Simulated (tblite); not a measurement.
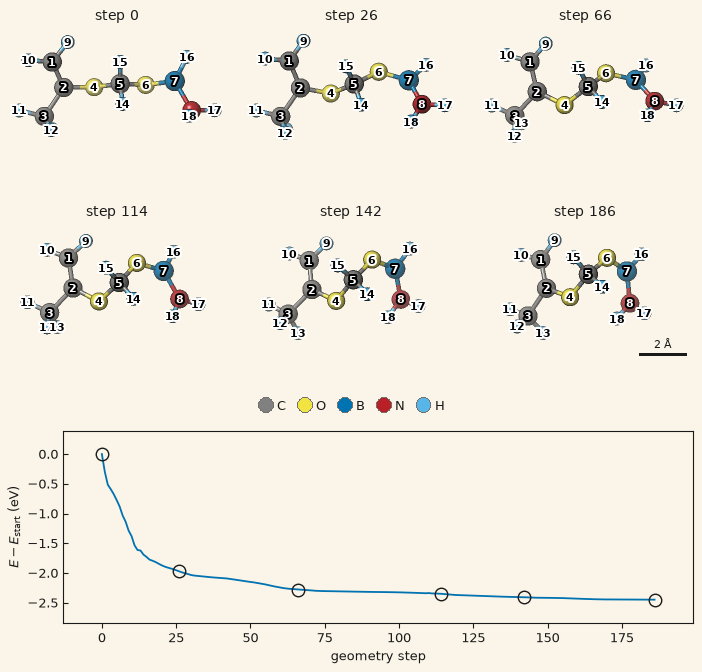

Frames of a relaxation of C4H10BNO2, marked on the history of the run. A ball-and-stick model, seen face on.

These are results of GFN2-xTB geometry optimisation, gas phase (tblite 0.8.0), not measurements. 

Describe the path.

Answer. H18 moves most after the best rigid fit: 2.19 Å. By element the largest moves are H 2.19 Å, O 1.74 Å, N 1.53 Å, C 1.40 Å, B 0.76 Å. Near-neighbour distances that change, for instance: B7–N8 1.532 → 1.393 Å, O6–B7 1.465 → 1.366 Å, C3–H12 1.119 → 1.089 Å, C3–H11 1.112 → 1.085 Å. Bond angles that change, for instance: C5–O6–B7 110.8° → 123.5°, C3–C2–O4 121.5° → 110.1°, B7–N8–H17 112.5° → 123.6°. Among other motions, groups turn about C5–O6 by about 130°, O4–C5 by about 110°, O6–B7 by about 85°. The energy falls by 2.448 eV in 186 geometry steps. The run took 3.4 s on 1 thread of Intel(R) Xeon(R) Processor @ 2.50GHz, with other jobs on the host. From step 0 to 26: H16 moves most (0.94 Å), energy −1.973 eV. From step 26 to 66: O4 moves most (1.07 Å), energy −0.304 eV. From step 66 to 114: H17 moves most (0.70 Å), energy −0.072 eV. From step 114 to 142: H18 moves most (1.07 Å), energy −0.057 eV. From step 142 to 186: H13 moves most (0.49 Å), energy −0.042 eV.

```
step  E − E(0), eV
   0        0.0000
   1       -0.2999
   2       -0.5161
   3       -0.5910
   4       -0.6751
   5       -0.7752
   6       -0.8837
   7       -1.0336
   8       -1.1373
   9       -1.2862
  10       -1.3805
  19       -1.8409
  29       -2.0183
  38       -2.0767
  47       -2.1279
  56       -2.2026
  66       -2.2772
  75       -2.3040
  84       -2.3142
  93       -2.3189
 103       -2.3302
 112       -2.3444
 121       -2.3735
 130       -2.3895
 140       -2.4039
 149       -2.4173
 158       -2.4274
 167       -2.4424
 177       -2.4473
 186       -2.4481
```
